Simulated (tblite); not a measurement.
**Run report: C4H13NOSi2, geometry relaxation**

The run: geometry relaxation of C4H13NOSi2. Method and program: GFN2-xTB geometry optimisation, gas phase (tblite 0.8.0).

It belongs to a series of runs on one base structure; here: H on Si replaced by NMe2.

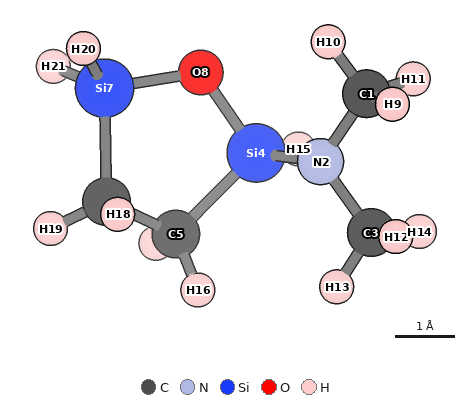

The starting structure (ball-and-stick view, seen at a tilt; atoms are numbered from 1 in the order of the input). Bond lengths as drawn: C–C 1.56 Å, C–H 1.09 to 1.10 Å, C–N 1.47 to 1.49 Å, C–Si 1.94 Å, H–Si 1.47 to 1.48 Å, N–Si 1.72 Å and O–Si 1.69 to 1.71 Å.

### Results in brief

```json
{"quantity": "outcome", "value": "converged"}
{"quantity": "total energy", "value": "−700.8107 eV"}
{"quantity": "hardware", "value": "1 CPU thread, shared host"}
{"quantity": "wall time", "value": "1.4 s"}
{"quantity": "peak memory", "value": "0.18 GiB"}
```

### Input file
```
{"job": {"kind": "relax", "xc": "GFN2-xTB", "basis": "xTB"}, "charge": 0, "multiplicity": 1}
C      2.010000     1.336000    -0.802100
N      1.319100     0.264800    -0.075100
C      2.349400    -0.490900     0.691600
Si    -0.020200    -0.548600    -0.776300
C     -1.147100    -1.357000     0.585300
C     -2.200800    -0.290600     1.008600
Si    -2.536700     0.856000    -0.520700
O     -1.062900     0.647100    -1.356000
H      2.655000     1.921200    -0.137500
H      1.279200     2.051900    -1.217800
H      2.609600     0.942700    -1.623700
H      2.958800     0.182200     1.292300
H      1.876000    -1.184500     1.408000
H      2.999900    -1.061500     0.019100
H      0.417100    -1.488400    -1.817800
H     -0.576600    -1.722800     1.446400
H     -1.655600    -2.203500     0.116100
H     -1.780600     0.335900     1.804700
H     -3.116200    -0.751300     1.384300
H     -2.730300     2.267900    -0.108000
H     -3.656000     0.310400    -1.321900
```

The first line tells a small driver script what to run in tblite; the rest is the geometry in Å.

Run as:
```bash
OMP_NUM_THREADS=1 python <driver script> task.json out
```

### The program's output
```
step      E/eV     max force
  0    -700.45950    1.924
  1    -700.57809    0.937
  2    -700.63958    0.599
  3    -700.68040    0.534
  4    -700.70528    0.420
  5    -700.71886    0.283
  6    -700.73243    0.290
  7    -700.74604    0.320
  8    -700.75785    0.275
  9    -700.76573    0.176
 10    -700.77150    0.166
 11    -700.77696    0.195
 12    -700.78148    0.186
 13    -700.78445    0.101
 14    -700.78604    0.088
 15    -700.78707    0.084
 16    -700.78816    0.083
 17    -700.78934    0.078
 18    -700.79044    0.067
 19    -700.79144    0.074
 20    -700.79249    0.077
 21    -700.79372    0.081
 22    -700.79505    0.078
 23    -700.79621    0.065
 24    -700.79708    0.066
 25    -700.79780    0.064
 26    -700.79839    0.047
 27    -700.79885    0.045
 28    -700.79927    0.053
 29    -700.79972    0.072
 30    -700.80026    0.064
 31    -700.80080    0.052
 32    -700.80127    0.053
 33    -700.80170    0.055
 34    -700.80218    0.068
 35    -700.80272    0.059
 36    -700.80321    0.053
 37    -700.80361    0.048
 38    -700.80400    0.054
 39    -700.80452    0.069
 40    -700.80519    0.066
 41    -700.80579    0.052
 42    -700.80614    0.033
 43    -700.80634    0.028
 44    -700.80651    0.028
 45    -700.80672    0.034
 46    -700.80692    0.040
 47    -700.80709    0.034
 48    -700.80725    0.035
 49    -700.80742    0.036
 50    -700.80757    0.025
 51    -700.80768    0.023
 52    -700.80777    0.018
 53    -700.80787    0.021
 54    -700.80799    0.024
 55    -700.80809    0.025
 56    -700.80816    0.025
 57    -700.80821    0.021
 58    -700.80828    0.021
 59    -700.80835    0.015
 60    -700.80839    0.016
 61    -700.80842    0.014
 62    -700.80845    0.016
 63    -700.80850    0.016
 64    -700.80856    0.015
 65    -700.80861    0.017
 66    -700.80866    0.016
 67    -700.80872    0.021
 68    -700.80883    0.028
 69    -700.80897    0.030
 70    -700.80911    0.024
 71    -700.80922    0.023
 72    -700.80933    0.024
 73    -700.80945    0.026
 74    -700.80957    0.021
 75    -700.80967    0.020
 76    -700.80975    0.024
 77    -700.80986    0.026
 78    -700.81001    0.030
 79    -700.81016    0.021
 80    -700.81026    0.017
 81    -700.81032    0.017
 82    -700.81038    0.016
 83    -700.81045    0.017
 84    -700.81051    0.012
 85    -700.81054    0.012
 86    -700.81057    0.010
 87    -700.81060    0.013
 88    -700.81063    0.012
 89    -700.81066    0.013
 90    -700.81068    0.010
```

### Trajectory as extended XYZ (Å, eV, eV/Å), 5 of the 91 frames kept, from step=0 to step=90
```
21
Properties=species:S:1:pos:R:3:forces:R:3 step=0 energy=-700.45950
C     2.0100    1.3360   -0.8021   -0.7880   0.3250  -0.0360
N     1.3191    0.2648   -0.0751    1.7760   0.2610   0.6920
C     2.3494   -0.4909    0.6916   -1.0910  -0.1010  -0.0910
Si   -0.0202   -0.5486   -0.7763   -0.7790   0.4740   0.3350
C    -1.1471   -1.3570    0.5853    0.0900   0.7000  -0.3440
C    -2.2008   -0.2906    1.0086    0.3740   0.1050  -0.6040
Si   -2.5367    0.8560   -0.5207    0.9340  -0.4390  -0.0890
O    -1.0629    0.6471   -1.3560   -0.6880  -0.6940   1.0570
H     2.6550    1.9212   -0.1375   -0.0680  -0.2890   0.0580
H     1.2792    2.0519   -1.2178    0.1270  -0.5230   0.1090
H     2.6096    0.9427   -1.6237    0.1030  -0.0280  -0.0400
H     2.9588    0.1822    1.2923   -0.0330   0.2000  -0.1800
H     1.8760   -1.1845    1.4080    0.0170   0.2190  -0.5380
H     2.9999   -1.0615    0.0191   -0.0570   0.0570   0.0880
H     0.4171   -1.4884   -1.8178   -0.3360   0.1010  -0.1660
H    -0.5766   -1.7228    1.4464   -0.2680   0.0160  -0.1890
H    -1.6556   -2.2035    0.1161    0.0610   0.0640   0.2140
H    -1.7806    0.3359    1.8047   -0.1020  -0.2440  -0.0740
H    -3.1162   -0.7513    1.3843    0.1750  -0.0170   0.0750
H    -2.7303    2.2679   -0.1080    0.1950  -0.3790  -0.2870
H    -3.6560    0.3104   -1.3219    0.3570   0.1920   0.0110
21
Properties=species:S:1:pos:R:3:forces:R:3 step=22 energy=-700.79505
C     1.9744    1.3443   -0.8085   -0.0050   0.0130  -0.0240
N     1.3631    0.2709   -0.0571    0.0020  -0.0030   0.0140
C     2.3258   -0.5005    0.6900   -0.0030  -0.0310  -0.0040
Si   -0.0157   -0.5169   -0.7136   -0.0290  -0.0030  -0.0440
C    -1.1187   -1.3301    0.6083    0.0520   0.0300  -0.0180
C    -2.1842   -0.2971    1.0116    0.0460  -0.0350   0.0130
Si   -2.4831    0.8234   -0.5003    0.0450  -0.0240   0.0060
O    -1.0400    0.6453   -1.2477    0.0000   0.0070  -0.0090
H     2.5759    1.9684   -0.1445   -0.0160  -0.0020   0.0420
H     1.1964    1.9523   -1.2596   -0.0590  -0.0180   0.0110
H     2.6216    0.9689   -1.6077    0.0670  -0.0360  -0.0100
H     2.9237    0.1603    1.3208   -0.0030   0.0200   0.0020
H     1.8090   -1.2159    1.3224   -0.0310  -0.0080   0.0120
H     3.0032   -1.0587    0.0348    0.0660   0.0100  -0.0410
H     0.1978   -1.3735   -1.8907   -0.0030   0.0080   0.0240
H    -0.5866   -1.7051    1.4827   -0.0500  -0.0020   0.0000
H    -1.6100   -2.1899    0.1477    0.0250   0.0350   0.0490
H    -1.7905    0.3174    1.8234    0.0050  -0.0100   0.0170
H    -3.0719   -0.7937    1.4029   -0.0250   0.0200  -0.0160
H    -2.5996    2.2444   -0.2086   -0.0300   0.0370   0.0200
H    -3.4991    0.3027   -1.4067   -0.0540  -0.0060  -0.0440
21
Properties=species:S:1:pos:R:3:forces:R:3 step=45 energy=-700.80672
C     1.9714    1.3360   -0.8018    0.0090   0.0120  -0.0100
N     1.3802    0.2260   -0.0915   -0.0120   0.0290   0.0080
C     2.3511   -0.5268    0.6619   -0.0030  -0.0030  -0.0090
Si   -0.0266   -0.5275   -0.7237    0.0130  -0.0120  -0.0110
C    -1.1103   -1.3103    0.6304   -0.0100   0.0040   0.0180
C    -2.1916   -0.2861    1.0109   -0.0220   0.0240  -0.0090
Si   -2.4861    0.8321   -0.5054   -0.0120   0.0130  -0.0030
O    -1.0381    0.6547   -1.2435    0.0040  -0.0010  -0.0010
H     2.4556    2.0145   -0.0939   -0.0140  -0.0110   0.0020
H     1.1889    1.8699   -1.3325    0.0070   0.0010   0.0050
H     2.7240    0.9999   -1.5253   -0.0050   0.0000   0.0040
H     2.8790    0.1366    1.3526   -0.0170  -0.0060  -0.0050
H     1.8502   -1.3037    1.2321   -0.0010  -0.0070  -0.0100
H     3.0954   -1.0011    0.0103   -0.0010   0.0000  -0.0090
H     0.1427   -1.3896   -1.9026    0.0070  -0.0050   0.0110
H    -0.5695   -1.6438    1.5148    0.0070  -0.0070   0.0220
H    -1.5918   -2.1959    0.2140    0.0110  -0.0020  -0.0120
H    -1.8219    0.3351    1.8293    0.0090  -0.0150   0.0020
H    -3.0849   -0.7863    1.3854   -0.0030   0.0030  -0.0070
H    -2.6221    2.2512   -0.1939    0.0110  -0.0160  -0.0100
H    -3.5046    0.3322   -1.4284    0.0230  -0.0010   0.0230
21
Properties=species:S:1:pos:R:3:forces:R:3 step=68 energy=-700.80883
C     1.9634    1.3483   -0.7916   -0.0140  -0.0180   0.0140
N     1.3780    0.2262   -0.0951    0.0000  -0.0160   0.0040
C     2.3540   -0.5389    0.6399   -0.0060   0.0090  -0.0080
Si   -0.0260   -0.5380   -0.7197    0.0100   0.0060   0.0120
C    -1.1093   -1.3009    0.6477    0.0100  -0.0040  -0.0100
C    -2.1958   -0.2755    1.0129    0.0060  -0.0140   0.0020
Si   -2.4770    0.8342   -0.5109    0.0090   0.0030  -0.0010
O    -1.0363    0.6362   -1.2567    0.0090  -0.0090  -0.0070
H     2.4189    2.0335   -0.0723    0.0120   0.0010   0.0120
H     1.1830    1.8694   -1.3368   -0.0110   0.0070  -0.0030
H     2.7359    1.0252   -1.4990    0.0030   0.0040  -0.0060
H     2.8573    0.1032    1.3678    0.0030  -0.0040  -0.0120
H     1.8610   -1.3509    1.1670    0.0060   0.0060  -0.0090
H     3.1152   -0.9695   -0.0230   -0.0050   0.0080   0.0090
H     0.1491   -1.4233   -1.8789   -0.0020  -0.0050  -0.0100
H    -0.5666   -1.6218    1.5367   -0.0180   0.0020   0.0000
H    -1.5863   -2.1927    0.2392    0.0060  -0.0080   0.0110
H    -1.8380    0.3405    1.8400    0.0000   0.0090  -0.0080
H    -3.0947   -0.7774    1.3711   -0.0070   0.0020   0.0090
H    -2.5908    2.2567   -0.2185   -0.0040   0.0270   0.0070
H    -3.5037    0.3323   -1.4204   -0.0070  -0.0080  -0.0080
21
Properties=species:S:1:pos:R:3:forces:R:3 step=90 energy=-700.81068
C     1.9264    1.3638   -0.7549    0.0030   0.0050  -0.0020
N     1.3739    0.2054   -0.0932    0.0020   0.0000  -0.0060
C     2.3734   -0.5577    0.6100   -0.0020  -0.0030  -0.0020
Si   -0.0232   -0.5713   -0.7171    0.0020  -0.0040   0.0020
C    -1.1122   -1.2957    0.6673   -0.0020  -0.0010   0.0000
C    -2.1943   -0.2552    1.0045    0.0000   0.0040  -0.0020
Si   -2.4593    0.8331   -0.5384   -0.0010   0.0030  -0.0040
O    -1.0271    0.5924   -1.2876    0.0030  -0.0020   0.0070
H     2.3954    2.0201   -0.0170   -0.0030   0.0070   0.0020
H     1.1255    1.8995   -1.2549   -0.0030  -0.0010   0.0020
H     2.6831    1.0845   -1.4976    0.0030  -0.0020   0.0000
H     2.8590    0.0699    1.3624    0.0020  -0.0070  -0.0070
H     1.9056   -1.4048    1.1031    0.0030  -0.0010   0.0050
H     3.1462   -0.9381   -0.0695   -0.0010   0.0010   0.0010
H     0.1568   -1.4787   -1.8589    0.0000   0.0020   0.0060
H    -0.5702   -1.5897    1.5659   -0.0040   0.0000   0.0030
H    -1.5906   -2.1999    0.2893   -0.0040   0.0010  -0.0060
H    -1.8361    0.3758    1.8200    0.0030   0.0010   0.0000
H    -3.0999   -0.7405    1.3689    0.0050  -0.0040   0.0010
H    -2.5426    2.2632   -0.2640   -0.0030   0.0010  -0.0020
H    -3.4992    0.3410   -1.4388    0.0000  -0.0040   0.0010
```

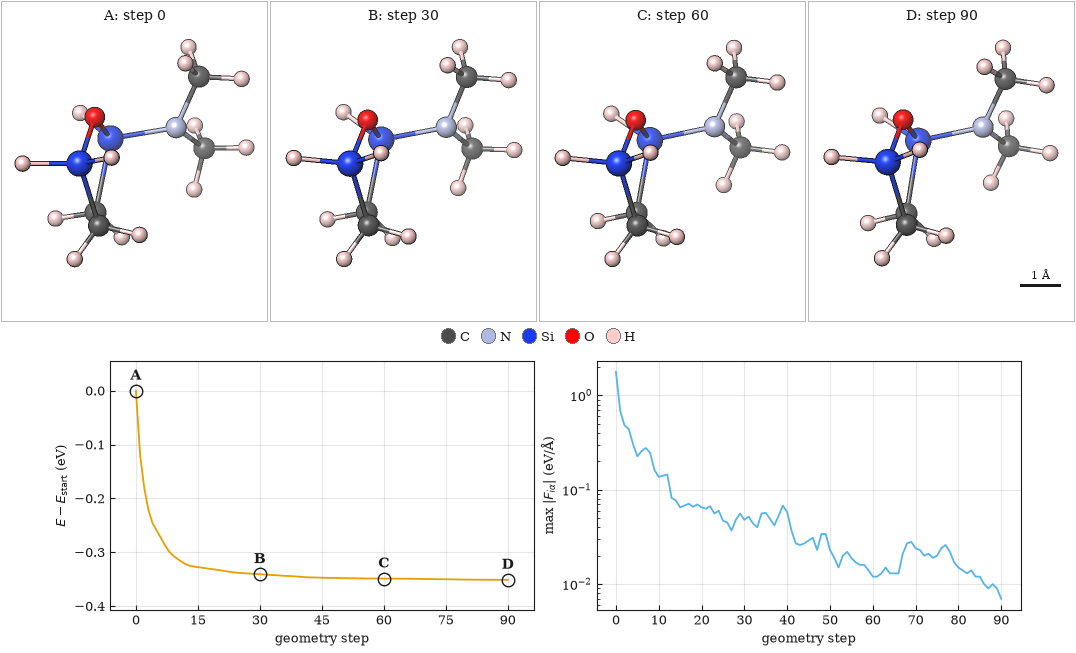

Frames of the relaxation (ball-and-stick view, seen at a tilt) above the curves, on which the letters mark them (steps are counted from 0).

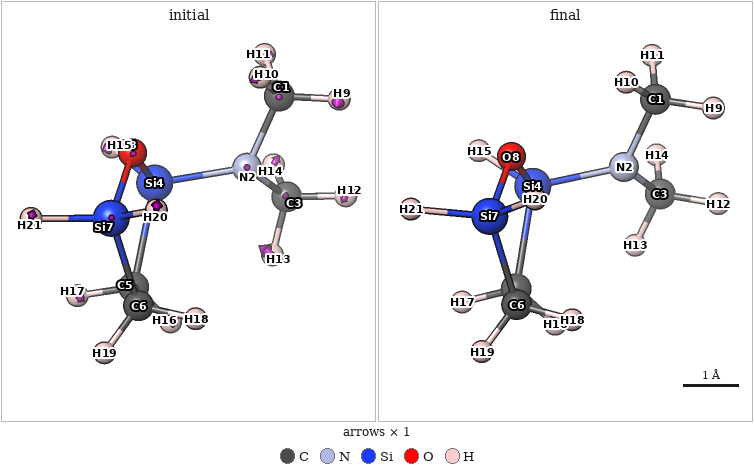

Before (left) and after (right) the relaxation, at one scale (ball-and-stick view, seen at a tilt). The pink arrows give the displacements, at true length. H13 moves most after the best rigid fit: 0.38 Å. By element the largest moves are H 0.38 Å, C 0.11 Å, O 0.09 Å, Si 0.08 Å, N 0.08 Å. Among the contacts that change: Si7–O8 1.707 → 1.634 Å, Si4–O8 1.689 → 1.639 Å, N2–C3 1.490 → 1.441 Å, Si4–C5 1.944 → 1.905 Å. Among the angles that change: O8–Si4–H15 113.2° → 104.1°, N2–Si4–H15 111.1° → 117.5°, O8–Si7–H20 111.4° → 106.3°. After 90 geometry steps the energy has fallen by 0.351 eV. Largest force component: 1.8 eV/Å at the start, 0.007 eV/Å at the end. (Atoms are counted from 1 in the order of the input.)

Hardware used: one thread of Arm Neoverse N1. The machine was shared with other jobs.
